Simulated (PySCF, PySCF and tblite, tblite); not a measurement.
# C₈H₁₀O: conformers and averaged spectra

Which conformers does C₈H₁₀O (`CCOc1ccccc1`) populate, and what do their averaged NMR parameters look like?

Programs: PySCF 2.14.0 with density-fitted response routines of our own, and tblite 0.8.0. All values are computed, except where a source is named. Atoms count from 0 throughout.

### 1 The molecule as given

19 atoms, charge 0, multiplicity 1; geometry from: MMFF94s geometry.

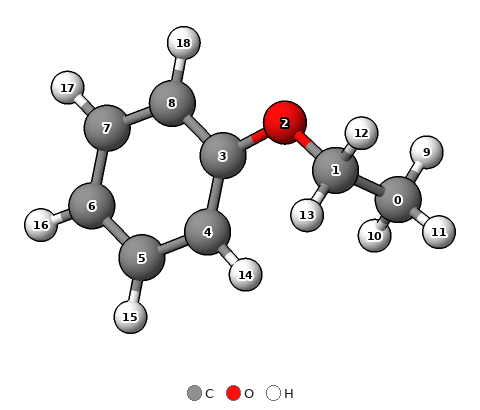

The starting geometry (carbon grey, oxygen red, hydrogen white), atoms numbered.

### 2 GFN2-xTB relaxation, conformer 1

Job settings and geometry (Å):

```
{"job": {"xc": "GFN2-xTB", "basis": "xTB", "kind": "relax"}, "charge": 0, "multiplicity": 1}
C      2.791400     0.543500    -0.395900
C      2.105100    -0.679900     0.177500
O      1.044200    -0.318000     1.051900
C     -0.216200    -0.159200     0.509000
C     -0.553300    -0.209100    -0.828100
C     -1.886500    -0.034100    -1.238300
C     -2.878100     0.187700    -0.290800
C     -2.542400     0.236800     1.068800
C     -1.216700     0.055400     1.462900
H      3.109400     1.215400     0.409900
H      2.092100     1.118000    -1.025100
H      3.647200     0.260400    -0.995600
H      2.834000    -1.210800     0.822800
H      1.809400    -1.400800    -0.587000
H      0.188900    -0.354400    -1.606200
H     -2.139700    -0.064600    -2.279600
H     -3.909200     0.323200    -0.597900
H     -3.321200     0.398800     1.810100
H     -0.968100     0.100700     2.524200
```

Command:

```bash
$ OMP_NUM_THREADS=1 python ens_run.py task.json out
```

One launch serves the whole session.

The program printed:

```text
step      E/eV     max force
  0    -715.02322    1.109
  1    -715.07414    0.599
  2    -715.08648    0.249
  3    -715.09442    0.172
  4    -715.09717    0.134
  5    -715.09890    0.109
  6    -715.10013    0.078
  7    -715.10103    0.073
  8    -715.10150    0.052
  9    -715.10177    0.040
 10    -715.10177    0.040
 11    -715.10188    0.035
 12    -715.10217    0.030
 13    -715.10225    0.032
 14    -715.10246    0.042
 15    -715.10257    0.033
 16    -715.10267    0.026
 17    -715.10280    0.031
 18    -715.10299    0.040
 19    -715.10320    0.039
 20    -715.10339    0.036
 21    -715.10354    0.038
 22    -715.10375    0.044
 23    -715.10408    0.061
 24    -715.10458    0.074
 25    -715.10521    0.076
 26    -715.10582    0.058
 27    -715.10629    0.048
 28    -715.10665    0.039
 29    -715.10697    0.039
 30    -715.10724    0.034
 31    -715.10742    0.030
 32    -715.10755    0.026
 33    -715.10766    0.023
 34    -715.10779    0.027
 35    -715.10795    0.036
 36    -715.10811    0.030
 37    -715.10824    0.023
 38    -715.10832    0.020
 39    -715.10839    0.022
 40    -715.10846    0.022
 41    -715.10854    0.019
 42    -715.10861    0.022
 43    -715.10870    0.022
 44    -715.10879    0.027
 45    -715.10886    0.023
 46    -715.10891    0.020
 47    -715.10896    0.021
 48    -715.10902    0.018
 49    -715.10906    0.016
 50    -715.10909    0.011
 51    -715.10911    0.014
 52    -715.10914    0.022
 53    -715.10918    0.024
 54    -715.10922    0.018
 55    -715.10925    0.011
 56    -715.10927    0.013
 57    -715.10930    0.017
 58    -715.10933    0.015
 59    -715.10936    0.016
 60    -715.10939    0.015
 61    -715.10942    0.015
 62    -715.10945    0.017
 63    -715.10948    0.012
 64    -715.10951    0.013
 65    -715.10954    0.017
 66    -715.10960    0.027
 67    -715.10967    0.028
 68    -715.10974    0.016
 69    -715.10979    0.015
 70    -715.10982    0.019
 71    -715.10986    0.024
 72    -715.10989    0.020
 73    -715.10993    0.012
 74    -715.10995    0.012
 75    -715.10998    0.019
 76    -715.11000    0.020
 77    -715.11003    0.013
 78    -715.11004    0.009
 79    -715.11005    0.008
 80    -715.11006    0.010
 81    -715.11007    0.009
 82    -715.11007    0.005
 83    -715.11008    0.005
 84    -715.11008    0.004
 85    -715.11008    0.004
```

Gain 0.087 eV; displacement 0.12 Å root mean square.

GFN2-xTB relaxation, conformer 2:

Job settings and geometry (Å):

```
{"job": {"xc": "GFN2-xTB", "basis": "xTB", "kind": "relax"}, "charge": 0, "multiplicity": 1}
C      3.367000     0.074500    -0.010200
C      1.942500    -0.415800     0.238500
O      1.047300     0.536000    -0.282800
C     -0.297600     0.280200    -0.162600
C     -0.855500    -0.854000     0.462700
C     -2.248800    -1.000000     0.518600
C     -3.079500    -0.021500    -0.024100
C     -2.522900     1.104500    -0.625200
C     -1.137300     1.242200    -0.693600
H      4.093600    -0.627500     0.387600
H      3.511700     1.052000     0.459600
H      3.527000     0.206400    -1.080900
H      1.792400    -0.525000     1.338900
H      1.818100    -1.389400    -0.250600
H     -0.242000    -1.624300     0.890600
H     -2.675800    -1.876300     1.009200
H     -4.158300    -0.138400     0.035600
H     -3.176400     1.857900    -1.053800
H     -0.715600     2.127500    -1.165000
```

The program printed:

```text
step      E/eV     max force
  0    -715.04991    1.066
  1    -715.08304    0.503
  2    -715.09520    0.266
  3    -715.10136    0.139
  4    -715.10242    0.083
  5    -715.10330    0.056
  6    -715.10370    0.044
  7    -715.10401    0.040
  8    -715.10426    0.039
  9    -715.10426    0.039
 10    -715.10436    0.036
 11    -715.10455    0.025
 12    -715.10463    0.026
 13    -715.10483    0.025
 14    -715.10497    0.038
 15    -715.10511    0.042
 16    -715.10523    0.033
 17    -715.10534    0.022
 18    -715.10539    0.012
 19    -715.10541    0.012
 20    -715.10542    0.011
 21    -715.10544    0.009
 22    -715.10545    0.008
 23    -715.10546    0.008
 24    -715.10548    0.012
 25    -715.10549    0.014
 26    -715.10551    0.011
 27    -715.10552    0.007
 28    -715.10553    0.009
 29    -715.10555    0.009
 30    -715.10557    0.012
 31    -715.10558    0.009
 32    -715.10560    0.011
 33    -715.10561    0.009
 34    -715.10562    0.006
 35    -715.10563    0.005
 36    -715.10563    0.005
 37    -715.10564    0.006
 38    -715.10564    0.004
 39    -715.10564    0.003
```

Gain 0.056 eV; displacement 0.02 Å root mean square.

### 3 Shieldings, conformer 1: PBE0/pcSseg-1 in chloroform

Job settings and geometry (Å):

```
{"job": {"xc": "PBE0", "basis": "pcSseg-1", "solvent": "chloroform", "kind": "nmr", "pop": true}, "charge": 0, "multiplicity": 1}
C      2.660723     0.591529    -0.398680
C      2.131294    -0.709615     0.198307
O      1.025129    -0.507095     1.052457
C     -0.206000    -0.253889     0.526115
C     -0.533777    -0.278903    -0.825059
C     -1.835744    -0.022496    -1.223772
C     -2.819892     0.261463    -0.296501
C     -2.495825     0.285553     1.051320
C     -1.204145     0.030951     1.460351
H      2.928190     1.279233     0.399634
H      1.908465     1.067546    -1.022926
H      3.542240     0.387279    -1.000294
H      2.892935    -1.156094     0.844272
H      1.886034    -1.430833    -0.591381
H      0.206842    -0.499925    -1.577908
H     -2.075948    -0.045672    -2.276967
H     -3.830461     0.461997    -0.618384
H     -3.255395     0.504721     1.787175
H     -0.934468     0.043501     2.504779
```

The program printed:

```text
coarse grid: 15976 points
cycle   1  E = -385.4552481284  dE =  1.479e+00  |g| = 5.641e-01  |ddm| = 4.092e+00
cycle   2  E = -385.4338984548  dE =  2.135e-02  |g| = 6.818e-01  |ddm| = 1.086e+00
cycle   3  E = -385.5225008731  dE = -8.860e-02  |g| = 1.006e-01  |ddm| = 5.829e-01
cycle   4  E = -385.5243206484  dE = -1.820e-03  |g| = 3.307e-02  |ddm| = 9.295e-02
cycle   5  E = -385.5245568078  dE = -2.362e-04  |g| = 6.567e-03  |ddm| = 3.236e-02
cycle   6  E = -385.5245647682  dE = -7.960e-06  |g| = 2.998e-03  |ddm| = 8.179e-03
final grid: 154592 points
cycle   7  E = -385.5892385044  dE = -3.970e-05  |g| = 1.360e-02  |ddm| = 5.017e-02
cycle   8  E = -385.5891883907  dE =  5.011e-05  |g| = 2.110e-02  |ddm| = 2.589e-02
cycle   9  E = -385.5892763207  dE = -8.793e-05  |g| = 1.793e-03  |ddm| = 1.719e-02
cycle  10  E = -385.5892770724  dE = -7.518e-07  |g| = 2.305e-04  |ddm| = 1.883e-03
cycle  11  E = -385.5892770826  dE = -1.017e-08  |g| = 1.025e-04  |ddm| = 3.025e-04
cycle  12  E = -385.5892770850  dE = -2.387e-09  |g| = 4.065e-05  |ddm| = 1.166e-04
cycle  13  E = -385.5892770854  dE = -4.114e-10  |g| = 8.052e-06  |ddm| = 3.862e-05
converged SCF energy = -385.5892770854

GIAO shielding tensors (ppm)
atom      isotropic    diamagn.    paramagn.     s11        s22        s33       span
  0 C      172.699     249.656     -76.957    153.151    177.888    187.058     33.907
  1 C      122.633     245.256    -122.623     86.561    114.188    167.148     80.587
  2 O      205.710     400.556    -194.845    124.652    218.992    273.487    148.835
  3 C       22.202     254.376    -232.174    -65.017     15.113    116.511    181.529
  4 C       72.938     258.169    -185.231    -14.398     49.600    183.612    198.009
  5 C       52.035     253.024    -200.990    -59.219     38.101    177.221    236.440
  6 C       62.096     254.278    -192.182    -43.791     49.820    180.258    224.049
  7 C       51.261     253.415    -202.154    -59.681     36.724    176.740    236.421
  8 C       62.790     252.753    -189.963    -27.798     51.584    164.584    192.382
  9 H       30.473      29.710       0.764     26.370     28.311     36.740     10.370
 10 H       29.881      32.035      -2.154     24.223     31.587     33.833      9.609
 11 H       30.726      27.842       2.884     26.823     27.351     38.004     11.181
 12 H       27.174      28.685      -1.511     21.809     27.113     32.601     10.793
 13 H       27.176      31.084      -3.908     24.091     26.076     31.360      7.269
 14 H       24.615      34.181      -9.565     20.088     23.912     29.845      9.757
 15 H       23.991      30.667      -6.676     20.448     24.405     27.121      6.673
 16 H       24.438      29.527      -5.089     21.130     25.514     26.669      5.539
 17 H       23.969      29.509      -5.540     20.569     24.650     26.689      6.120
 18 H       24.394      31.990      -7.596     20.417     24.185     28.580      8.164
```

It took 42 s on 1 thread of Arm Neoverse V1, shared host; peak memory 1 GiB.

In short: HOMO -6.47 eV, LUMO -0.20 eV; dipole 1.83 D.

The fields below are evaluated on a grid from the run's orbitals.

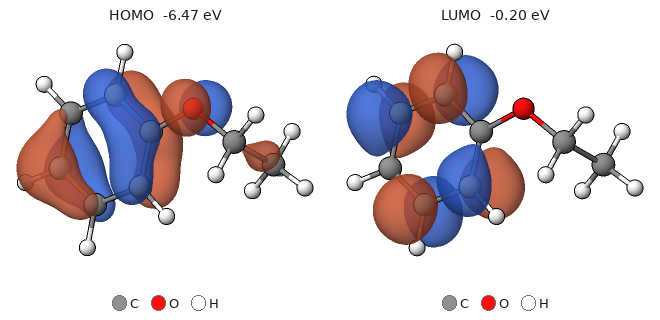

Frontier orbitals at PBE0/pcSseg-1; each surface holds 70 % of the orbital's density, blue and red mark the sign.

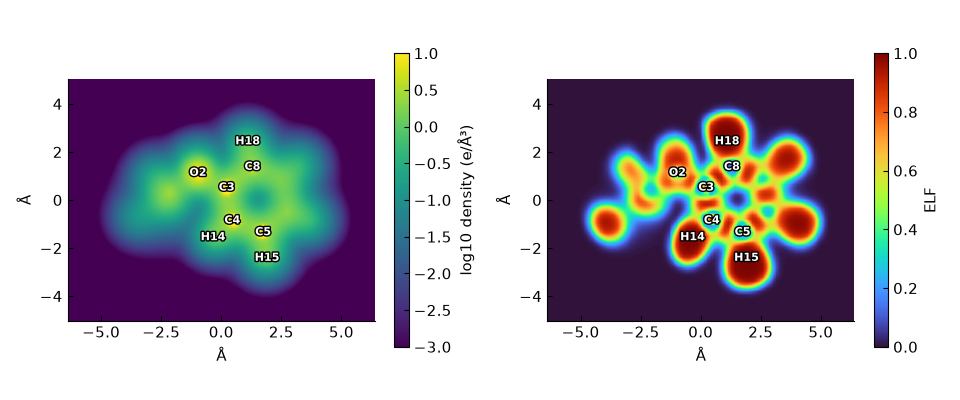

Density (left) and ELF (right) in a plane through or near 8 of the atoms.

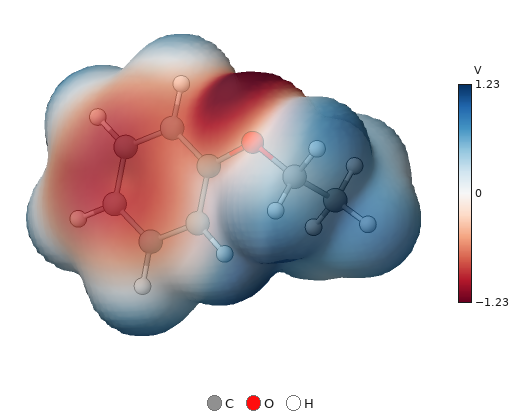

The potential that a unit positive charge feels on the 0.002 e/bohr³ surface, from -1.23 V near O2 to 1.03 V near H14.

### 4 Shieldings, conformer 2: PBE0/pcSseg-1 in chloroform

Job settings and geometry (Å):

```
{"job": {"xc": "PBE0", "basis": "pcSseg-1", "solvent": "chloroform", "kind": "nmr", "pop": false}, "charge": 0, "multiplicity": 1}
C      3.350963     0.094801    -0.018623
C      1.949173    -0.428195     0.253785
O      1.031665     0.510462    -0.269454
C     -0.301995     0.269329    -0.150836
C     -0.861398    -0.849315     0.456649
C     -2.239319    -0.983566     0.516726
C     -3.069763    -0.018665    -0.020091
C     -2.513072     1.097245    -0.626529
C     -1.143801     1.242664    -0.692844
H      4.088146    -0.601610     0.370860
H      3.484515     1.061773     0.458458
H      3.500420     0.213683    -1.088213
H      1.793243    -0.547534     1.335381
H      1.808813    -1.404964    -0.230586
H     -0.238883    -1.619463     0.884846
H     -2.661578    -1.857423     0.991328
H     -4.141817    -0.132471     0.032167
H     -3.151677     1.858455    -1.049922
H     -0.693440     2.104041    -1.160563
```

The program printed:

```text
coarse grid: 15976 points
cycle   1  E = -385.4568909258  dE =  1.480e+00  |g| = 5.650e-01  |ddm| = 4.089e+00
cycle   2  E = -385.4320638324  dE =  2.483e-02  |g| = 6.947e-01  |ddm| = 1.140e+00
cycle   3  E = -385.5244819536  dE = -9.242e-02  |g| = 9.988e-02  |ddm| = 6.335e-01
cycle   4  E = -385.5262910683  dE = -1.809e-03  |g| = 3.286e-02  |ddm| = 9.361e-02
cycle   5  E = -385.5265230099  dE = -2.319e-04  |g| = 6.909e-03  |ddm| = 3.160e-02
cycle   6  E = -385.5265321659  dE = -9.156e-06  |g| = 2.940e-03  |ddm| = 8.582e-03
final grid: 154592 points
cycle   7  E = -385.5913502245  dE = -3.871e-05  |g| = 1.414e-02  |ddm| = 5.178e-02
cycle   8  E = -385.5912966612  dE =  5.356e-05  |g| = 2.191e-02  |ddm| = 2.673e-02
cycle   9  E = -385.5913905572  dE = -9.390e-05  |g| = 1.852e-03  |ddm| = 1.802e-02
cycle  10  E = -385.5913913799  dE = -8.227e-07  |g| = 2.071e-04  |ddm| = 1.999e-03
cycle  11  E = -385.5913913877  dE = -7.749e-09  |g| = 1.050e-04  |ddm| = 2.674e-04
cycle  12  E = -385.5913913903  dE = -2.591e-09  |g| = 3.798e-05  |ddm| = 1.155e-04
cycle  13  E = -385.5913913906  dE = -3.459e-10  |g| = 8.694e-06  |ddm| = 3.740e-05
converged SCF energy = -385.5913913906

GIAO shielding tensors (ppm)
atom      isotropic    diamagn.    paramagn.     s11        s22        s33       span
  0 C      169.615     245.561     -75.946    154.178    168.554    186.112     31.934
  1 C      121.599     247.869    -126.270     96.910    105.901    161.985     65.075
  2 O      204.262     401.729    -197.468    117.749    239.320    255.716    137.966
  3 C       20.658     253.296    -232.638    -63.521     10.328    115.166    178.687
  4 C       73.180     257.743    -184.563    -15.754     54.132    181.163    196.917
  5 C       51.673     253.176    -201.502    -59.677     37.608    177.089    236.766
  6 C       61.769     254.315    -192.546    -44.966     49.954    180.318    225.285
  7 C       51.702     253.341    -201.639    -58.906     37.113    176.900    235.806
  8 C       63.790     252.664    -188.874    -25.464     51.857    164.976    190.440
  9 H       30.337      26.498       3.838     25.917     27.736     37.357     11.439
 10 H       30.044      28.799       1.245     26.181     28.156     35.795      9.614
 11 H       30.043      28.797       1.246     26.180     28.153     35.795      9.615
 12 H       27.619      32.228      -4.609     22.671     28.388     31.798      9.128
 13 H       27.619      32.227      -4.608     22.674     28.385     31.798      9.124
 14 H       24.654      34.216      -9.562     20.002     24.189     29.772      9.770
 15 H       23.959      30.357      -6.398     20.420     24.411     27.048      6.628
 16 H       24.402      29.232      -4.831     21.080     25.446     26.679      5.600
 17 H       23.969      29.580      -5.611     20.515     24.648     26.745      6.230
 18 H       24.361      32.407      -8.046     20.287     24.162     28.634      8.346
```

Run time: 30 s. Hardware: 1 thread of Arm Neoverse V1, shared host; peak memory 1.1 GiB.

This run: HOMO -6.50 eV, LUMO -0.20 eV; dipole 1.75 D.

### 5 Couplings, conformer 1: B3LYP/6-31G*+pcJ-1

Job settings and geometry (Å):

```
{"job": {"xc": "B3LYP", "basis": {"default": "6-31G*", "H": "pcJ-1"}, "nuclei": ["H", "F", "P", "Si", "B"], "kind": "j"}, "charge": 0, "multiplicity": 1}
C      2.660723     0.591529    -0.398680
C      2.131294    -0.709615     0.198307
O      1.025129    -0.507095     1.052457
C     -0.206000    -0.253889     0.526115
C     -0.533777    -0.278903    -0.825059
C     -1.835744    -0.022496    -1.223772
C     -2.819892     0.261463    -0.296501
C     -2.495825     0.285553     1.051320
C     -1.204145     0.030951     1.460351
H      2.928190     1.279233     0.399634
H      1.908465     1.067546    -1.022926
H      3.542240     0.387279    -1.000294
H      2.892935    -1.156094     0.844272
H      1.886034    -1.430833    -0.591381
H      0.206842    -0.499925    -1.577908
H     -2.075948    -0.045672    -2.276967
H     -3.830461     0.461997    -0.618384
H     -3.255395     0.504721     1.787175
H     -0.934468     0.043501     2.504779
```

The program printed:

```text
coarse grid: 15976 points
cycle   1  E = -386.0729271623  dE =  1.418e+00  |g| = 6.482e-01  |ddm| = 4.089e+00
cycle   2  E = -386.0211494329  dE =  5.178e-02  |g| = 8.406e-01  |ddm| = 1.362e+00
cycle   3  E = -386.1665079348  dE = -1.454e-01  |g| = 1.362e-01  |ddm| = 8.150e-01
cycle   4  E = -386.1701886103  dE = -3.681e-03  |g| = 3.750e-02  |ddm| = 1.401e-01
cycle   5  E = -386.1704884457  dE = -2.998e-04  |g| = 1.122e-02  |ddm| = 4.092e-02
cycle   6  E = -386.1705152404  dE = -2.679e-05  |g| = 5.271e-03  |ddm| = 1.614e-02
cycle   7  E = -386.1705228979  dE = -7.658e-06  |g| = 1.129e-03  |ddm| = 6.040e-03
final grid: 154592 points
cycle   8  E = -386.0971746760  dE = -5.241e-05  |g| = 7.551e-03  |ddm| = 3.836e-02
cycle   9  E = -386.0971685123  dE =  6.164e-06  |g| = 9.240e-03  |ddm| = 1.451e-02
cycle  10  E = -386.0971893599  dE = -2.085e-05  |g| = 1.497e-03  |ddm| = 8.212e-03
cycle  11  E = -386.0971898135  dE = -4.536e-07  |g| = 2.422e-04  |ddm| = 1.446e-03
cycle  12  E = -386.0971898251  dE = -1.167e-08  |g| = 5.605e-05  |ddm| = 2.375e-04
cycle  13  E = -386.0971898258  dE = -6.418e-10  |g| = 2.549e-05  |ddm| = 7.252e-05
converged SCF energy = -386.0971898258

Indirect spin-spin couplings (Hz)
  i      j    bonds     total        FC       PSO       DSO        SD
  9 H   10 H    2    -13.423   -12.999     1.983    -2.408         -
  9 H   11 H    2    -14.384   -13.855     2.183    -2.711         -
  9 H   12 H    3      5.330     5.399     0.295    -0.364         -
  9 H   13 H    3     13.337    14.249     1.851    -2.763         -
  9 H   14 H    6     -0.220    -0.022     0.519    -0.717         -
  9 H   15 H    7     -0.239    -0.010     0.500    -0.729         -
  9 H   16 H    8     -0.234     0.006     0.461    -0.701         -
  9 H   17 H    7     -0.204    -0.006     0.381    -0.579         -
 10 H   11 H    2    -14.320   -13.839     2.109    -2.590         -
 10 H   12 H    3     14.373    15.301     1.857    -2.785         -
 10 H   13 H    3      4.343     4.422     0.267    -0.347         -
 10 H   14 H    6      0.856     0.015    -1.785     2.626         -
 10 H   16 H    8     -0.173     0.012     0.300    -0.485         -
 10 H   17 H    7     -0.235    -0.001     0.402    -0.636         -
 10 H   18 H    6     -0.201     0.010     0.430    -0.641         -
 11 H   12 H    3      2.199     2.291     0.379    -0.470         -
 11 H   13 H    3      2.017     2.045     0.297    -0.324         -
 11 H   14 H    6      0.296     0.232    -0.097     0.161         -
 11 H   15 H    7     -0.171    -0.021     0.356    -0.505         -
 11 H   16 H    8     -0.223     0.025     0.510    -0.758         -
 11 H   17 H    7     -0.265     0.012     0.579    -0.856         -
 11 H   18 H    6     -0.224     0.077     0.701    -1.003         -
 12 H   13 H    2    -12.796   -12.434     1.620    -1.981         -
 12 H   14 H    5     -0.509    -0.180     0.750    -1.079         -
 12 H   15 H    6     -0.227     0.102     0.714    -1.044         -
 12 H   16 H    7     -0.347    -0.011     0.672    -1.008         -
 12 H   17 H    6     -0.247     0.061     0.637    -0.944         -
 12 H   18 H    5     -0.160     0.039     0.493    -0.692         -
 13 H   14 H    5      0.314    -0.694    -2.175     3.183         -
 13 H   16 H    7     -0.357    -0.070     0.521    -0.808         -
 13 H   17 H    6     -0.358    -0.016     0.654    -0.996         -
 13 H   18 H    5     -0.440    -0.057     0.850    -1.234         -
 14 H   15 H    3      9.636     9.753    -0.037    -0.079         -
 14 H   17 H    5     -0.211     0.443     1.159    -1.814         -
 14 H   18 H    4      2.063     2.746     1.267    -1.950         -
 15 H   16 H    3      8.385     8.615     0.202    -0.432         -
 15 H   17 H    4      0.808     1.470     1.224    -1.886         -
 15 H   18 H    5     -0.215     0.447     1.201    -1.863         -
 16 H   17 H    3      8.226     8.443     0.233    -0.450         -
 16 H   18 H    4      0.322     0.977     1.188    -1.843         -
 17 H   18 H    3      9.395     9.598     0.147    -0.351         -
```

Run time: 42 s. Hardware: 1 thread of Arm Neoverse V1, shared host; peak memory 1.1 GiB.

In short: HOMO -5.85 eV, LUMO 0.11 eV; dipole 1.29 D.

[end of part 1 of 2]
